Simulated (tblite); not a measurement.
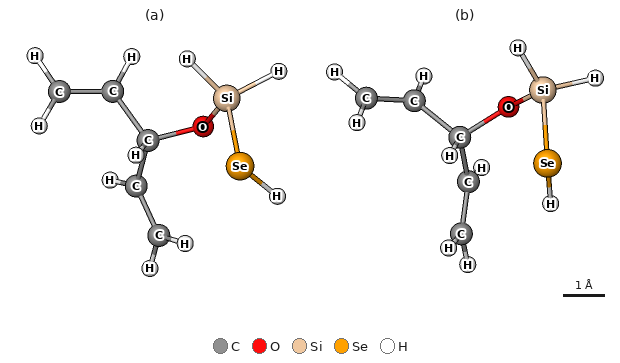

The structure of C5H10OSeSi before (left) and after (right) a relaxation, at one scale.

The picture is a ball-and-stick view, seen at a tilt.

Method: GFN2-xTB geometry optimisation, gas phase (tblite 0.8.0). 

Question: What changed between the two?

Answer: Over 129 geometry steps the energy falls by 15.5 kcal/mol. The atom that moves furthest after the best rigid fit is an H atom (1.55 Å). Largest moves by element: H 1.55 Å, C 0.56 Å, O 0.53 Å, Si 0.25 Å, Se 0.14 Å. Near-neighbour distances that change, for instance: O–Si 1.744 → 1.607 Å, H–Se 1.544 → 1.435 Å, C–C 1.350 → 1.319 Å, C–C 1.529 → 1.502 Å. Among the angles between lasting bonds that change: C–O–Si 110.5° → 129.9°, O–Si–H 108.9° → 101.0°, H–Si–H 109.7° → 117.3°. Among other motions, groups turn about C–C by about 60°, C–C by about 35°, O–Si by about 30°. The run took 2 s on 1 thread of Arm Neoverse N1, with other jobs on the host.
